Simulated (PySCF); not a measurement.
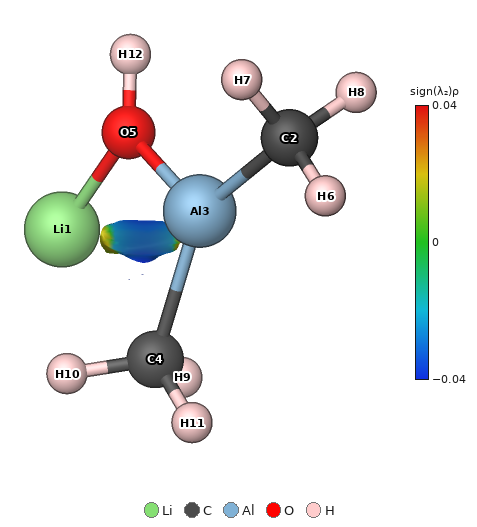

*C₂H₇AlLiO, charge +1, SMILES `[Li+].C[Al](C)O`. Non-covalent interaction surfaces between the fragments (reduced density gradient s = 0.6, coloured by sign(λ₂)ρ in a.u.; trimmed to the region between the fragments where ρ is under 0.06 a.u.). Fragment A: Li(+1) (atom 1); fragment B: AlH7C2O.*

PySCF calculation, r2SCAN/def2-SVP, gas phase; geometry: GFN2-xTB. GFN2-xTB bond lengths at metals and heavier atoms can be off by up to 0.1 Å and shapes distorted, which carries into these values.

Geometry (Å), atoms numbered from 1:

```
Li1     -2.2421   -1.0239    0.0086
C2       2.2126    0.2313    0.0025
Al3      0.2493    0.1444   -0.0035
C4      -1.3796    1.3188   -0.0003
O5      -0.5235   -1.4174   -0.0010
H6       2.5675    1.2616   -0.0656
H7       2.6396   -0.3255   -0.8399
H8       2.6291   -0.2020    0.9190
H9      -2.0014    1.1904    0.9008
H10     -2.0223    1.1770   -0.8848
H11     -1.0999    2.3764   -0.0107
H12     -0.0367   -2.2445   -0.0043
```

Interpret the surfaces between the fragments.

Answer. Bond critical points between the fragments: Li1···O5, 1.76 Å, ρ = 0.046 a.u. It appears blue (attractive, sign(λ₂)ρ well below zero). The pose is a local one from a semi-empirical search, not shown to be the most stable. With a charged fragment, long-range electrostatics, which these surfaces don't show, weighs heavily in the interaction energy.

How strongly are they bound?

Answer. The counterpoise-corrected interaction energy of the frozen fragments is −49.0 kcal/mol without dispersion correction and −49.4 kcal/mol with D3(BJ). D3 uses neutral-atom coefficients and tends to overbind metal cations. The pair geometry is semi-empirical, not a minimum at this level.

Time and hardware: the PySCF run behind this (12 atoms in its input) took 41 s on one thread of Intel Xeon Platinum 8488C (Sapphire Rapids). The host was shared, so the time is rough.
